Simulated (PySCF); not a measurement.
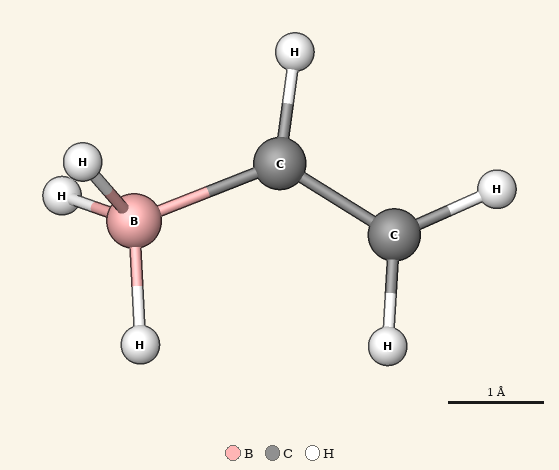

Fig. 1: The input geometry (ball-and-stick view, seen at a tilt). Bond lengths as drawn: B–C 1.67 Å, B–H 1.32 to 1.33 Å, C–C 1.42 Å and C–H 1.19 to 1.20 Å.

# Frequency calculation, with input and output: C$_{2}$H$_{6}$B (charge −1)

- system: C$_{2}$H$_{6}$B, charge −1
- method: XLYP/MINAO, RKS, dispersion D3(BJ) (PySCF 2.14.0)

The geometry was optimised with XLYP/MINAO symmetrised.

## Input file (input.py)
```python
import numpy
from pyscf import gto, dft, symm
from pyscf.hessian import thermo

system = gto.M(
    atom='mol.xyz',
    charge=-1,
    max_memory=1860,
    basis='minao',
    verbose=3,
)

mf = dft.RKS(system)
mf.xc = 'xlyp'
mf.disp = 'd3bj'
mf.kernel()

e_final = mf.e_tot
print('E = %.10f Eh' % e_final)
hess = mf.Hessian().kernel()
modes = thermo.harmonic_analysis(system, hess)
print('frequencies (1/cm)', numpy.round(modes['freq_wavenumber'], 1))
symm.geom.TOLERANCE = 1e-3  # for the symmetry number
th = thermo.thermo(mf, modes['freq_au'], 298.15, 101325)
thermo.dump_thermo(system, th)
```

## File mol.xyz
```
9
C2H6B
B     -0.832168     0.867818    -0.800084
C      0.375058    -0.150879    -0.260927
C      0.471610    -0.717615     1.037704
H     -1.426328     0.316290    -1.856179
H     -0.286792     2.014096    -1.200424
H     -1.702974     1.077060     0.171213
H      1.272582    -0.468204    -0.998400
H     -0.379566    -0.452890     1.830937
H      1.359804    -1.445385     1.378264
```

Machine: 1 thread of AMD EPYC (Zen 3), 64 GiB of memory available, shared host.

Command:
```bash
OMP_NUM_THREADS=1 python input.py
```

## What the program printed
```
converged SCF energy = -104.521351675875
E = -104.5213516759 Eh

WARN: DFTD3 does not support analytical Hessian, using finite difference

WARN: Mole.unit (angstrom) is changed to Bohr

frequencies (1/cm) [ 160.5  292.3  427.   662.2  690.1  752.6  789.5  897.   917.3 1013.1
 1033.8 1041.1 1106.3 1182.7 1508.3 2160.8 2224.3 2286.5 2735.2 2757.6
 2915.1]
temperature 298.1500 [K]
pressure 101325.00 [Pa]
Rotational constants [GHz] 37.34328 7.92703 6.95739
Symmetry number 1
Zero-point energy (ZPE) 0.06277 [Eh]   164805.422 [J/mol]
                           tot       elec      trans        rot        vib
Entropy [J/mol/K]       277.290      0.000    155.024     94.442     27.825
Cv [J/mol/K]             69.892      0.000     12.472     12.472     44.949
Cp [J/mol/K]             78.206      0.000     20.786     12.472     44.949
Internal energy [J/mol]                      3718.434   3718.434 170085.511
Internal energy [Eh]   -104.45374  -104.52135
Enthalpy [J/mol]                             6197.391   3718.434 170085.511
Enthalpy [Eh]          -104.45279
Gibbs free energy [J/mol]                  -40022.951 -24439.310 161789.624
Gibbs free energy [Eh] -104.48428
```

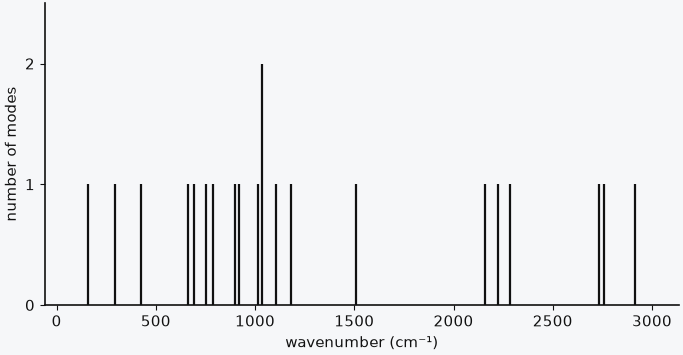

Fig. 2: Harmonic vibrational wavenumbers from the force constants; neighbouring modes closer than 13 cm⁻¹ are counted in one stick. 21 modes from 160 to 2915 cm⁻¹, none imaginary.

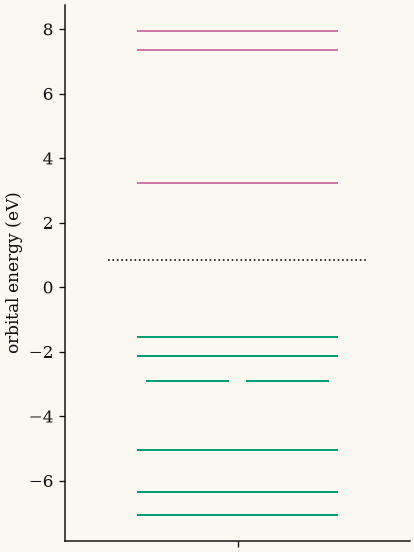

Fig. 3: Orbital energies near the frontier; the dotted line parts filled from empty levels, and levels within 0.02 eV of each other stand side by side. Highest filled −1.56 eV, lowest empty 3.22 eV, 4.78 eV apart.

## Key numbers

```tsv
quantity	value
outcome	converged
total energy	−104.521352 hartree
dispersion energy	−0.013488 hartree
basis functions	21
HOMO	−1.56 eV
LUMO	3.22 eV
zero-point energy	0.062771 hartree
wavenumbers, lowest and highest	160 and 2915 cm⁻¹
wall time	29 s
peak memory	0.39 GiB
```
